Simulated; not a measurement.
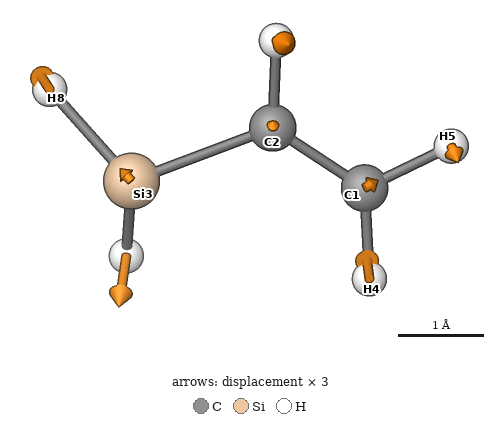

This is a relaxation of C₂H₅Si (multiplicity 2) (coarse preliminary run). The starting structure is drawn; orange arrows show the displacements, magnified 3 times. The two geometries are superimposed by the best rigid fit.

A ball-and-stick model, seen at a tilt.

The start comes from a force field.

The calculation used an electronic-structure code, UKS PBE-D4/def2-SVP.

The input:
```yaml
crystal:
  periodic: [false, false, false]
  atoms:
    - {symbol: C, position_ang: [-0.353000, 0.942400, -0.863200]}
    - {symbol: C, position_ang: [-0.345400, 0.318000, 0.284000]}
    - {symbol: Si, position_ang: [0.912600, -0.886100, 0.758900]}
    - {symbol: H, position_ang: [0.411900, 0.872000, -1.665300]}
    - {symbol: H, position_ang: [-1.211400, 1.675700, -1.087700]}
    - {symbol: H, position_ang: [-1.111400, 0.493600, 1.032800]}
    - {symbol: H, position_ang: [1.322800, -1.748600, -0.379000]}
    - {symbol: H, position_ang: [0.466100, -1.724100, 1.863700]}
basis:
  gaussian: {orbitals: def2-SVP}
magnetization: {spin_polarized: true, initial_magnetization: 1}
hamiltonian: {xc: pbe, dispersion: d4}
relax: {f_tol: 0.03, max_steps: 200}
```

Question: What did the optimiser do to the structure, and how much energy did it gain?

Answer: The atom that moves furthest after the best rigid fit is H7 (0.28 Å). By element the largest moves are H 0.28 Å, Si 0.07 Å, C 0.07 Å. Among the contacts that change: C1–C2 1.306 → 1.358 Å, Si3–H8 1.457 → 1.505 Å, C1–H5 1.151 → 1.103 Å, C2–Si3 1.805 → 1.850 Å. Among the angles between lasting bonds that change: C2–C1–H4 126.9° → 122.0°, C1–C2–H6 121.6° → 117.9°, H7–Si3–H8 109.4° → 112.6°. After 5 accepted moves (6 points after the start) the energy has fallen by 0.237 eV. The largest force component goes from 2.9 to 0.013 eV/Å. The line search rejected the trial step at point 2 of the run, counted from 0. The run took about 25 core-seconds on a shared host.
